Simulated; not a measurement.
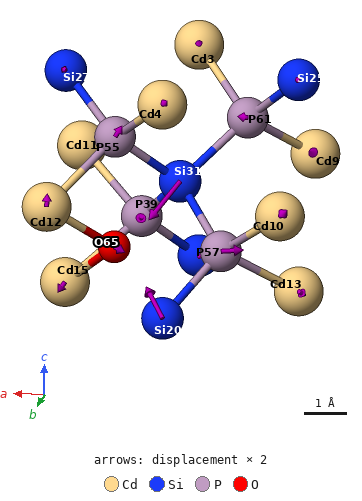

This is a relaxation of a defect cell of composition Cd16Si16P32O. The starting structure is drawn; purple arrows show the displacements, magnified 2 times.

Style: ball-and-stick. Shown: the atoms within 4.2 Å of the atom that moves most (axes of the cell of the calculation (origin shifted)), from a free direction.

These are results of DFT, PBEsol, PAW, plane waves, not measurements. (plane-wave cutoff 420 eV; k-point mesh 1 × 1 × 1; mesh shifted by (0.25, 0.25, 0.25); collinear spin; atoms relaxed in a fixed cell; force threshold 0.03 eV/Å; at most 80 steps)

Describe the change and its energy.

A Si atom moves most: 0.63 Å roughly along [1 1 −1]. Largest moves by element: Si 0.63 Å, P 0.28 Å, Cd 0.16 Å, O 0.16 Å. The lattice vectors keep their values. Some distances before and after: Si–Si 3.855 → 2.881 Å, O–Si 2.349 → 1.697 Å, O–Si 2.396 → 1.756 Å, P–Si 2.282 → 2.822 Å. New bonds form, among them: O–Si (2.35 → 1.70 Å), O–Si (2.40 → 1.76 Å). Among the angles between lasting bonds that change: Si–P–Si 116.3° → 78.4°, Cd–P–Si 111.1° → 92.3°, Cd–P–Si 107.8° → 89.3°. The energy falls by 2.033 eV per cell of the calculation in 9 geometry steps. Largest force component: 1.3 eV/Å at the start, 0.016 eV/Å at the end. The program noted that the starting moments weren't kept.

Timing: the PBEsol relaxation behind this (65 atoms in its input) took 14 s (wall time) on one NVIDIA GB200 GPU, with 8 threads of Arm Neoverse V2. Launch command: `dft run in.yaml --threads 8 --pin off --max-ram 118750MiB --runs-dir r --events-out ev --progress --plain --backend cuda --devices 0, --max-vram 170GiB`. The host was shared, so the time is rough. The program was a development build.
